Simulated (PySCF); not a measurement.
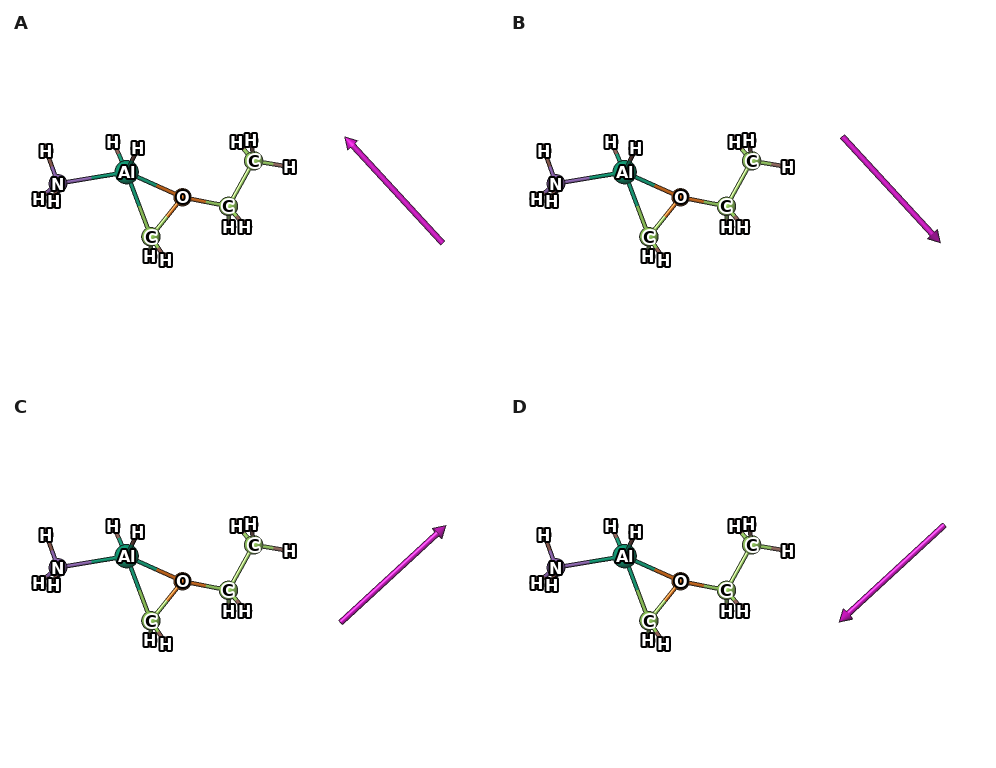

The same molecule four times, each with an arrow. Computed geometry: GFN2-xTB optimisation. No frequency run is at hand to confirm it as a minimum. Properties computed with ωB97X-D/def2-SVPD, gas phase (PySCF 2.14.0).

> Which arrow points along the dipole moment, from the negative to the positive end?

D. The dipole moment is 2.61 D.

The geometry is semi-empirical. Around Al such bond lengths and angles can be off by a tenth of an ångström or more and by several degrees, and values that hang on the shape move with them.

Run time: the TDDFT wB97X-D/def2-SVPD run behind this (18 atoms in its input) took 92 s of wall time on one thread of Arm Neoverse V1, with a peak memory of 0.9 GiB. The host was shared with other jobs, which can slow a run.
